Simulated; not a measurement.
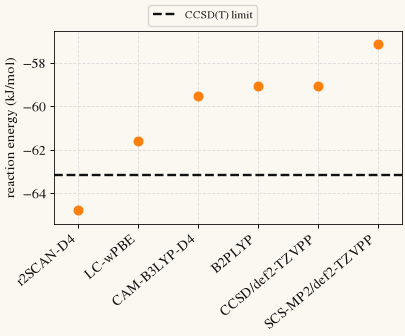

Electronic reaction energy of CH₆N₂ (NCN) + CH₅B (BC) → C₂H₈BN (CBCN) + NH₃ (N) (SMILES in brackets) at several levels (functionals in def2-TZVPP unless a basis is named), isolated molecules at PBE0-D4 triple-zeta geometries, minima by their frequencies, no zero-point or thermal terms. The line is frozen-core CCSD(T) at the basis limit (MP2 extrapolated from triple and quadruple zeta, plus CCSD(T) less MP2 in a smaller set). B2PLYP holds a correlation term that converges slowly with the basis, so part of the distance to the limit is basis error. No dispersion term is added to LC-wPBE and B2PLYP. The distance of CCSD/def2-TZVPP and SCS-MP2/def2-TZVPP to the limit includes basis error.

> What range do the values span, the line included?

From −64.8 kJ/mol (r2SCAN-D4) to −57.2 kJ/mol (SCS-MP2/def2-TZVPP).

> Which level comes closest to the line (CCSD(T) limit), and which misses most?

Closest LC-wPBE (−61.6 kJ/mol) and r2SCAN-D4 (−64.8 kJ/mol), against −63.2 kJ/mol; farthest SCS-MP2/def2-TZVPP (−57.2 kJ/mol).

Note: one conformer of each flexible molecule.
